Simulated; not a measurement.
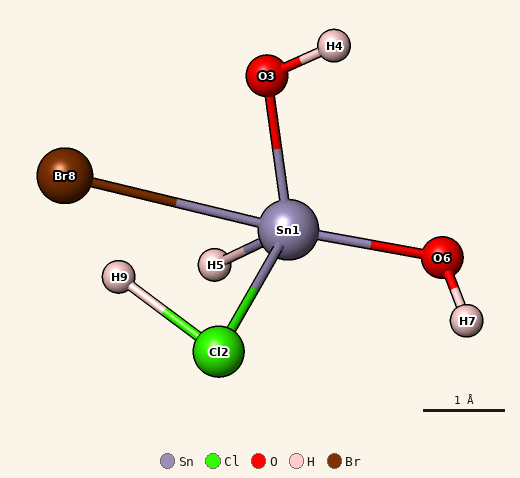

Fig. 1: The input geometry (ball-and-stick view, seen at a tilt; atoms are numbered from 1 in the order of the input). Sticks mark near contacts. Bond lengths as drawn: Br–Sn 2.89 Å, Cl–H 1.62 Å, Cl–Sn 2.76 Å, H–O 1.01 Å, H–Sn 1.74 Å and O–Sn 1.96 Å.

# SnH$_{4}$BrClO$_{2}$: geometry relaxation (part 1 of 2)

- system: SnH$_{4}$BrClO$_{2}$
- method: RKS B3LYP-D4/def2-SVP

The input holds or restrains some coordinates. It belongs to a series of runs on one base structure; here: pulled along the bonds that form and break, towards end B. Figures and captions count atoms from 1; the log counts them from 0 in places.

Input:
```yaml
crystal:
  periodic: [false, false, false]
  atoms:
    - { symbol: Sn, position_ang: [0.0, 0.0, 0.0] }
    - { symbol: Cl, position_ang: [0.0, 0.0, 2.76] }
    - { symbol: O, position_ang: [1.8483, 0.0, -0.6527] }
    - { symbol: H, position_ang: [2.1646, -0.9521, -0.7693] }
    - { symbol: H, position_ang: [-0.8195, 1.4198, -0.5794] }
    - { symbol: O, position_ang: [-0.9232, -1.5994, -0.6527] }
    - { symbol: H, position_ang: [-1.3778, -2.065, 0.1197] }
    - { symbol: Br, position_ang: [1.5157, 2.2857, 0.9113] }
    - { symbol: H, position_ang: [0.8509, 1.2833, 2.2648] }
basis:
  gaussian: { orbitals: def2-SVP }
hamiltonian:
  xc: b3lyp
  dispersion: d4
relax:
  f_tol: 0.15
  max_steps: 25
  restrain:
    - { distance: [0, 7], at: 2.59, k: 30.0 }
    - { distance: [8, 1], at: 1.37, k: 30.0 }
    - { distance: [0, 1], at: 3.61, k: 30.0 }
    - { distance: [8, 7], at: 2.75, k: 30.0 }
```

Hardware: 4 threads of Arm Neoverse V1, 24 GiB of memory available, shared host.

Run as:
```bash
dft run input.yaml --threads 4 --pin off --max-ram 5120MiB --backend cpu --events-out ev --progress --plain --runs-dir out
```

What the program printed:
```
The last accepted step is kept in [file] (removed where the run ends without a failure and the disk answers)
Engine: dft, aarch64-unknown-linux-gnu
Functional definition: B3LYP
  parameter a0 = 0.2
  parameter ax = 0.72
  parameter ac = 0.81
  exchange = (1 - a0 - ax)*slater_x + ax*b88_x + a0*exact_x
  correlation = (1 - ac)*vwn_rpa_c + ac*lyp_c
1370 factors; integrals over basis functions are off by at most 2.5e-4 eV
mean field evaluation 1: about -92536.5796 eV, gradient 7.4e1 eV
mean field evaluation 2: about -92468.7968 eV, gradient 1.8e2 eV
mean field evaluation 4: about -92546.2846 eV, gradient 2.0e1 eV
mean field evaluation 8: about -92547.1026 eV, gradient 4.7e-1 eV
mean field evaluation 16: about -92547.1033 eV, gradient 2.1e-5 eV
mean field -92547.10332628 eV, -3401.0433165611 hartree, gradient 2.1e-5 eV, S^2 0.000000; 0 other end points of the search recorded, 0 dependent functions left out
the calculation of the forces begins
reference -92547.10360044 eV, -3401.0433266362 hartree; 47, 47 occupied and 77, 77 virtual orbitals, 1370 factors
relax step   1: F+E_penalty+E_count = -92547.52527728 eV  Δ(F+E_penalty+E_count) = +0.000e0 eV  max|allowed force component| = 2.965e0 eV/Å  E_restraint = 26.33966271 eV  max|allowed force component, restraints' pulls added| = 2.244e1 eV/Å  Δτ_max = 0.0000 Å  (29 SCF iters, accepted)
  distance Sn 0 - Br 7 = 2.8900 Å
  distance H 8 - Cl 1 = 1.6174 Å
  distance Sn 0 - Cl 1 = 2.7600 Å
  distance H 8 - Br 7 = 1.8107 Å
these checks for a lower state are left out or cut short: starts, cluster_reference, orbital_swaps, neighbouring_geometries, increment
1370 factors; integrals over basis functions are off by at most 4.2e-4 eV
mean field -92546.81711262 eV, -3401.0327984031 hartree, gradient 1.2e-5 eV, S^2 0.000000; 0 other end points of the search recorded, 0 dependent functions left out
[... from here on the field's lines of each further geometry are left out, up to the last ...]
relax step   2: F+E_penalty+E_count = -92547.22523331 eV  Δ(F+E_penalty+E_count) = +3.000e-1 eV  max|allowed force component| = 2.333e0 eV/Å  E_restraint = 10.98099412 eV  max|allowed force component, restraints' pulls added| = 1.502e1 eV/Å  Δτ_max = 0.1949 Å  (38 SCF iters, accepted)
relax step   3: F+E_penalty+E_count = -92547.16426098 eV  Δ(F+E_penalty+E_count) = +6.097e-2 eV  max|allowed force component| = 1.679e0 eV/Å  E_restraint = 2.83575137 eV  max|allowed force component, restraints' pulls added| = 7.890e0 eV/Å  Δτ_max = 0.1948 Å  (33 SCF iters, accepted)
relax step   4: F+E_penalty+E_count = -92547.58314457 eV  Δ(F+E_penalty+E_count) = -4.189e-1 eV  max|allowed force component| = 9.584e-1 eV/Å  E_restraint = 0.11700193 eV  max|allowed force component, restraints' pulls added| = 1.542e0 eV/Å  Δτ_max = 0.1942 Å  (32 SCF iters, accepted)
relax step   5: F+E_penalty+E_count = -92548.06050510 eV  Δ(F+E_penalty+E_count) = -4.774e-1 eV  max|allowed force component| = 6.856e-1 eV/Å  E_restraint = 0.02702878 eV  max|allowed force component, restraints' pulls added| = 4.383e-1 eV/Å  Δτ_max = 0.1948 Å  (32 SCF iters, accepted)
relax step   6: F+E_penalty+E_count = -92548.32770002 eV  Δ(F+E_penalty+E_count) = -2.672e-1 eV  max|allowed force component| = 1.011e0 eV/Å  E_restraint = 0.00943201 eV  max|allowed force component, restraints' pulls added| = 5.039e-1 eV/Å  Δτ_max = 0.1950 Å  (31 SCF iters, accepted)
relax step   7: F+E_penalty+E_count = -92548.56905586 eV  Δ(F+E_penalty+E_count) = -2.414e-1 eV  max|allowed force component| = 1.108e0 eV/Å  E_restraint = 0.00645713 eV  max|allowed force component, restraints' pulls added| = 7.687e-1 eV/Å  Δτ_max = 0.1951 Å  (31 SCF iters, accepted)
relax step   8: F+E_penalty+E_count = -92548.76163879 eV  Δ(F+E_penalty+E_count) = -1.926e-1 eV  max|allowed force component| = 9.276e-1 eV/Å  E_restraint = 0.01398910 eV  max|allowed force component, restraints' pulls added| = 6.890e-1 eV/Å  Δτ_max = 0.1949 Å  (31 SCF iters, accepted)
relax step   9: F+E_penalty+E_count = -92548.88407339 eV  Δ(F+E_penalty+E_count) = -1.224e-1 eV  max|allowed force component| = 8.650e-1 eV/Å  E_restraint = 0.01825204 eV  max|allowed force component, restraints' pulls added| = 3.273e-1 eV/Å  Δτ_max = 0.1998 Å  (31 SCF iters, accepted)
relax step  10: F+E_penalty+E_count = -92548.93420614 eV  Δ(F+E_penalty+E_count) = -5.013e-2 eV  max|allowed force component| = 8.438e-1 eV/Å  E_restraint = 0.02197458 eV  max|allowed force component, restraints' pulls added| = 3.100e-1 eV/Å  Δτ_max = 0.1977 Å  (29 SCF iters, accepted)
relax step  11: F+E_penalty+E_count = -92548.96489894 eV  Δ(F+E_penalty+E_count) = -3.069e-2 eV  max|allowed force component| = 8.377e-1 eV/Å  E_restraint = 0.02322064 eV  max|allowed force component, restraints' pulls added| = 7.533e-1 eV/Å  Δτ_max = 0.1923 Å  (30 SCF iters, accepted)
relax step  12: F+E_penalty+E_count = -92548.99287944 eV  Δ(F+E_penalty+E_count) = -2.798e-2 eV  max|allowed force component| = 1.242e0 eV/Å  E_restraint = 0.01375676 eV  max|allowed force component, restraints' pulls added| = 1.006e0 eV/Å  Δτ_max = 0.1967 Å  (31 SCF iters, accepted)
relax step  13: F+E_penalty+E_count = -92549.04931220 eV  Δ(F+E_penalty+E_count) = -5.643e-2 eV  max|allowed force component| = 1.338e0 eV/Å  E_restraint = 0.01263723 eV  max|allowed force component, restraints' pulls added| = 1.060e0 eV/Å  Δτ_max = 0.1928 Å  (31 SCF iters, accepted)
relax step  14: F+E_penalty+E_count = -92549.11830273 eV  Δ(F+E_penalty+E_count) = -6.899e-2 eV  max|allowed force component| = 1.303e0 eV/Å  E_restraint = 0.01548419 eV  max|allowed force component, restraints' pulls added| = 9.626e-1 eV/Å  Δτ_max = 0.1959 Å  (29 SCF iters, accepted)
relax step  15: F+E_penalty+E_count = -92549.18186876 eV  Δ(F+E_penalty+E_count) = -6.357e-2 eV  max|allowed force component| = 1.068e0 eV/Å  E_restraint = 0.02116450 eV  max|allowed force component, restraints' pulls added| = 7.920e-1 eV/Å  Δτ_max = 0.1912 Å  (30 SCF iters, accepted)
relax step  16: F+E_penalty+E_count = -92549.25358854 eV  Δ(F+E_penalty+E_count) = -7.172e-2 eV  max|allowed force component| = 9.118e-1 eV/Å  E_restraint = 0.01832862 eV  max|allowed force component, restraints' pulls added| = 1.696e-1 eV/Å  Δτ_max = 0.2000 Å  (29 SCF iters, accepted)
relax step  17: F+E_penalty+E_count = -92549.26560081 eV  Δ(F+E_penalty+E_count) = -1.201e-2 eV  max|allowed force component| = 8.966e-1 eV/Å  E_restraint = 0.01967471 eV  max|allowed force component, restraints' pulls added| = 1.901e-1 eV/Å  Δτ_max = 0.1243 Å  (31 SCF iters, accepted)
relax step  18: F+E_penalty+E_count = -92549.25412617 eV  Δ(F+E_penalty+E_count) = +1.147e-2 eV  max|allowed force component| = 1.059e0 eV/Å  E_restraint = 0.04565741 eV  max|allowed force component, restraints' pulls added| = 1.324e0 eV/Å  Δτ_max = 0.1577 Å  (30 SCF iters, rejected (line search))
the calculation of the forces begins
reference -92548.87917083 eV, -3401.1085776445 hartree; 47, 47 occupied and 77, 77 virtual orbitals, 1370 factors
relax step  19: F+E_penalty+E_count = -92549.27343743 eV  Δ(F+E_penalty+E_count) = -7.837e-3 eV  max|allowed force component| = 8.972e-1 eV/Å  E_restraint = 0.01801142 eV  max|allowed force component, restraints' pulls added| = 1.223e-1 eV/Å  Δτ_max = 0.0788 Å  (31 SCF iters, accepted)
  distance Sn 0 - Br 7 = 2.5787 Å
  distance H 8 - Cl 1 = 1.3376 Å
  distance Sn 0 - Cl 1 = 3.6131 Å
  distance H 8 - Br 7 = 2.7463 Å
1370 factors; integrals over basis functions are off by at most 9.4e-4 eV
mean field evaluation 160: about -92548.8789 eV, gradient 6.8e-4 eV
```

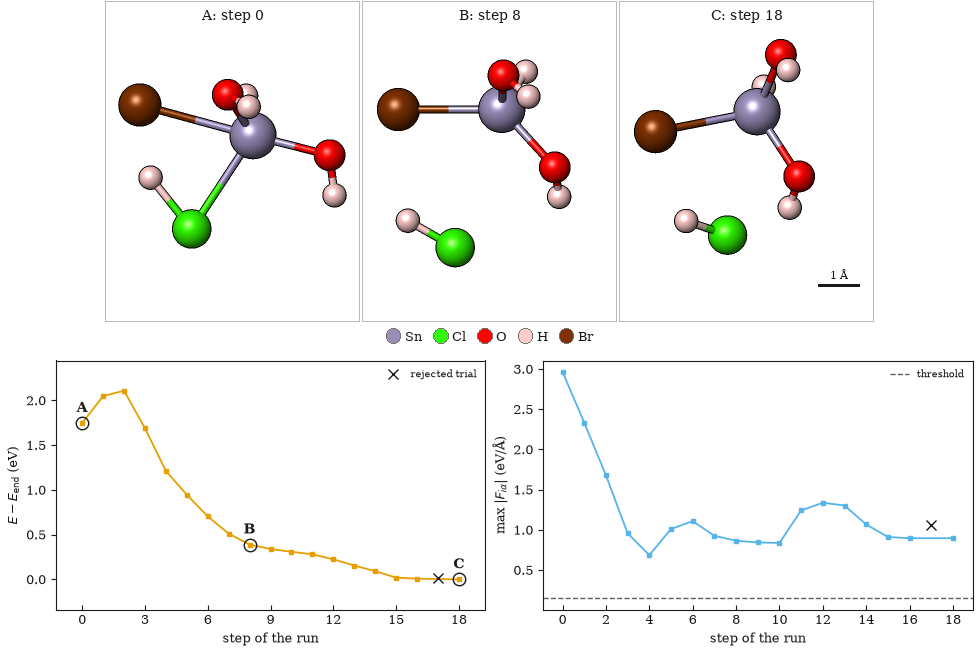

Fig. 2: Frames of the restrained relaxation (ball-and-stick view, seen at a tilt) above the curves, on which the letters mark them (the first geometry is step 0 here and step 1 in the log).

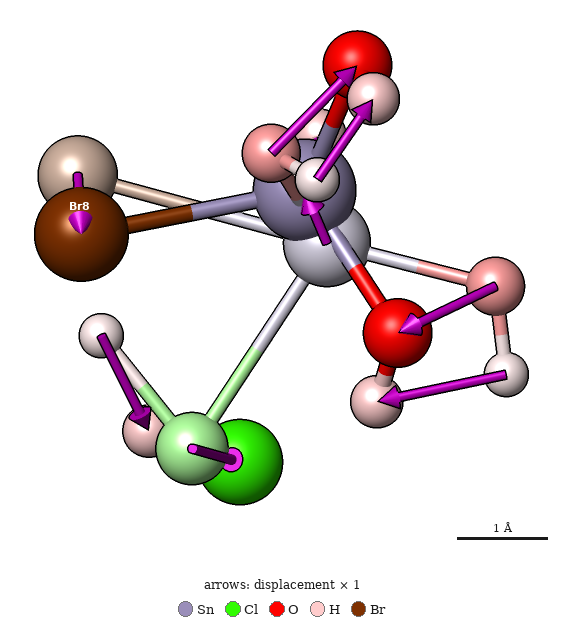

Fig. 3: Start (faint) and end (solid) with the displacements as pink arrows, at true length (ball-and-stick view, seen at a tilt). The two geometries are laid on each other by the best rigid fit. Over 18 geometry steps the energy falls by 1.748 eV. Largest force component: 3 eV/Å at the start, 0.9 eV/Å at the end. The line search rejected the trial step at point 17 (counted from 0) and went back. The largest move after the best rigid fit is that of H7, 1.49 Å. Largest moves by element: H 1.49 Å, Cl 1.42 Å, O 1.38 Å, Br 1.08 Å, Sn 0.68 Å. Among the contacts that change: Sn1–Cl2 2.760 → 3.613 Å, Sn1–Br8 2.890 → 2.579 Å, Cl2–H9 1.617 → 1.338 Å, O3–H4 1.010 → 0.969 Å. Bonds break: Sn1–Cl2 (2.76 → 3.61 Å). Among the angles that change: O6–Sn1–Br8 176.5° → 108.1°, O3–Sn1–Br8 67.1° → 108.4°, H5–Sn1–Br8 72.9° → 108.9°. (Atoms are counted from 1 in the order of the input.)

```
mean field -92548.87889622 eV, -3401.1085675529 hartree, gradient 7.6e-6 eV, S^2 0.000000; 1 other end points of the search recorded, 0 dependent functions left out
the calculation of the forces begins
reference -92548.87917083 eV, -3401.1085776445 hartree; 47, 47 occupied and 77, 77 virtual orbitals, 1370 factors
Total energy: -92549.27371203 eV, -3401.1230767664 hartree
Atom 0 at     0.420861     0.263876    -0.399753 Å, force     0.116670     0.253612     0.163484 eV/Å
Atom 1 at    -1.329630     0.323925     2.760448 Å, force     0.897225     0.409583     0.168536 eV/Å
Atom 2 at     1.468337    -0.159780    -2.014767 Å, force     0.036507    -0.047357     0.000898 eV/Å
Atom 3 at     2.082343    -0.890323    -1.847684 Å, force     0.041226    -0.000058    -0.044625 eV/Å
Atom 4 at    -0.926916     1.189312    -0.882487 Å, force    -0.011155     0.003527     0.006940 eV/Å
Atom 5 at     0.127105    -1.491145     0.456243 Å, force     0.031785    -0.054421    -0.013472 eV/Å
Atom 6 at    -0.367375    -1.396317     1.286558 Å, force     0.009468     0.025132    -0.014798 eV/Å
Atom 7 at     1.887580     1.685847     1.173847 Å, force    -0.254838    -0.247532    -0.124353 eV/Å
Atom 8 at    -0.103305     0.846904     2.869297 Å, force    -0.866888    -0.342485    -0.142610 eV/Å
Dipole moment:    -0.190562     0.008648     0.190122 e Å
```

Trajectory as extended XYZ (Å, eV, eV/Å), 19 frames, from step=1 to step=19:
```
9
Properties=species:S:1:pos:R:3:forces:R:3 step=1 energy=-92547.52528
Sn    0.0000    0.0000    0.0000    0.0573   2.2605   0.2213
Cl    0.0000    0.0000    2.7600   -0.0547  -0.1157  -0.9624
O     1.8483    0.0000   -0.6527    0.8160  -2.9654  -0.5241
H     2.1646   -0.9521   -0.7693   -0.3354   1.5142  -0.0755
H    -0.8195    1.4198   -0.5794   -0.3243  -0.6563   0.1779
O    -0.9232   -1.5994   -0.6527   -0.9720  -1.5384   1.7784
H    -1.3778   -2.0650    0.1197    0.6748   0.5802  -1.4892
Br    1.5157    2.2857    0.9113   -0.2029   0.3841   1.7903
H     0.8509    1.2833    2.2648    0.3412   0.5368  -0.9168
9
Properties=species:S:1:pos:R:3:forces:R:3 step=2 energy=-92547.22523
Sn    0.0320    0.0803   -0.1426   -0.5179   0.8939   0.7800
Cl    0.0085    0.0127    2.9279    0.6517   1.0065  -1.1641
O     1.8678   -0.0168   -0.6645    1.4831  -2.3331  -0.8802
H     2.1649   -0.9507   -0.7716    0.0236   0.5446  -0.2264
H    -0.8265    1.4191   -0.5813   -1.0166   0.2819  -0.3798
O    -0.9246   -1.6048   -0.6435   -0.1785  -0.3921   1.2966
H    -1.3744   -2.0616    0.1137    0.4633   0.4396  -0.8268
Br    1.5361    2.3247    0.7602   -0.4426   0.2525   1.3951
H     0.7751    1.1694    2.4036   -0.4662  -0.6938   0.0057
```

The B3LYP-D4/def2-SVP relaxation behind this (9 atoms in its input) took 54 s of wall time on 4 threads of Arm Neoverse V1. The machine was shared, and the program was a development build.
